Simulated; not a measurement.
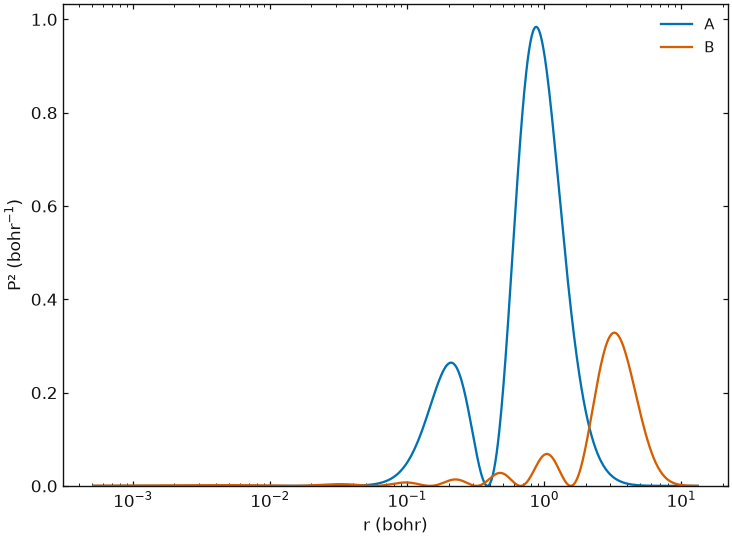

Atomic californium (Cf); electrons: [Rn] 5f10 7s2 (high spin). Theory: scalar-relativistic Kohn-Sham, BLYP, spin-polarised, spherical densities, finite nucleus (computed with the in-house radial solver).

The plot shows the radial probability densities P² of 7s up and 5f up.

### Which curve belongs to which orbital?

A is 5f up; B is 7s up. 5f up: outer maximum at 0.871 bohr, ⟨r⟩ = 1.19 bohr, 1 node, eigenvalue −4.79 eV; 7s up: outer maximum at 3.24 bohr, ⟨r⟩ = 3.90 bohr, 6 nodes, eigenvalue −3.96 eV.

Cost: the run behind this took 0.49 s of wall time on one thread (processor not recorded).
